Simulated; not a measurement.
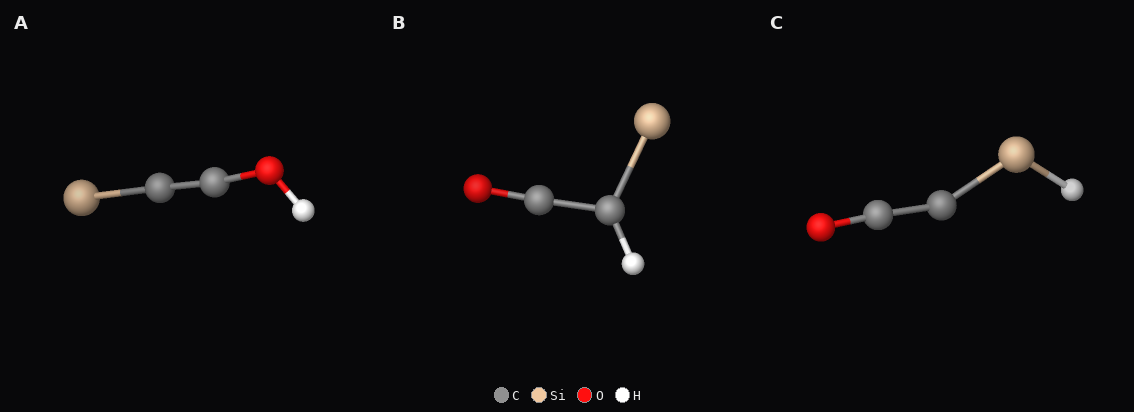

3 stationary structures of one formula. The species is neutral and a spin doublet. Geometries: PBE0-D4/def2-TZVP. Electronic energies: UHF-CCSD(T) (frozen core)/def2-TZVPP, without zero-point energy. No frequency run is at hand to confirm each as a minimum.

**Which structure is the most stable?**

B is lowest (Cs); C lies 64.6 kJ/mol above it, A lies 144.2 kJ/mol above it.

Cost: 3 timed runs behind this (CCSD(T)/def2-TZVPP; inputs of 5 atoms) needed 49 to 61 s of wall time each, on 2 threads of AMD EPYC 7R43. The hosts were shared with other jobs. The program was a development build.
